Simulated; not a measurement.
# Cl3H5OSiSn: the cost of one run

Method: RKS PBE0/def2-SVP.

## 1. The structure to begin with

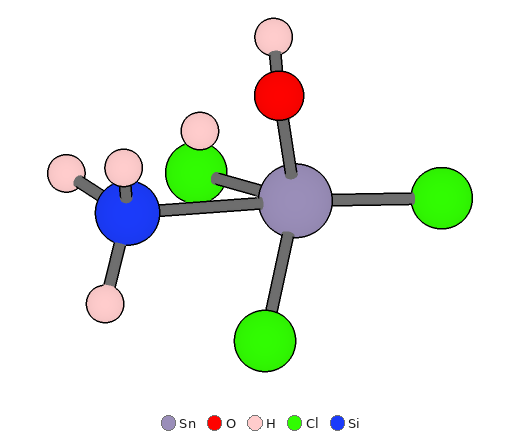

The starting structure, seen from a chosen angle (tin purple, oxygen red, hydrogen pink, chlorine green, silicon blue).

As a file:

```xyz
11

Sn    0.0000    0.0000    0.0000
O     0.0000    0.0000    2.3100
H    -0.9095   -0.2814    2.6471
Cl    2.2726    0.0000   -0.8025
Cl   -1.1351    1.9666   -0.8025
Cl   -1.1351   -1.9666   -0.8025
Si    1.4614   -2.2192    0.8829
H     0.6427   -3.4219    0.7607
H     2.6646   -2.3656    0.0690
H     1.8400   -2.0289    2.2801
H     0.7294   -1.1076    2.1073
```

## 2. Pulling towards end A

Springs on the bonds that form and break draw the guess towards this end; the thresholds are loose.

Input file input.yaml:

```yaml
crystal:
  periodic: [false, false, false]
  atoms:
    - { symbol: Sn, position_ang: [0.0, 0.0, 0.0] }
    - { symbol: O, position_ang: [0.0, 0.0, 2.31] }
    - { symbol: H, position_ang: [-0.9095, -0.2814, 2.6471] }
    - { symbol: Cl, position_ang: [2.2726, 0.0, -0.8025] }
    - { symbol: Cl, position_ang: [-1.1351, 1.9666, -0.8025] }
    - { symbol: Cl, position_ang: [-1.1351, -1.9666, -0.8025] }
    - { symbol: Si, position_ang: [1.4614, -2.2192, 0.8829] }
    - { symbol: H, position_ang: [0.6427, -3.4219, 0.7607] }
    - { symbol: H, position_ang: [2.6646, -2.3656, 0.069] }
    - { symbol: H, position_ang: [1.84, -2.0289, 2.2801] }
    - { symbol: H, position_ang: [0.7294, -1.1076, 2.1073] }
basis:
  gaussian: { orbitals: def2-SVP }
hamiltonian:
  xc: pbe0
relax:
  f_tol: 0.15
  max_steps: 25
  restrain:
    - { distance: [0, 6], at: 3.7, k: 30.0 }
    - { distance: [10, 1], at: 2.21, k: 30.0 }
    - { distance: [0, 1], at: 1.96, k: 30.0 }
    - { distance: [10, 6], at: 1.46, k: 30.0 }
```

The run is started by

```
> dft run input.yaml --threads 4 --pin off --max-ram 5120MiB --backend cpu --events-out ev --progress --plain --runs-dir out
```

What time and memory should one allow on 4 threads of Arm Neoverse V2, shared host?

About 39 s, with a peak of 0.43 GiB.
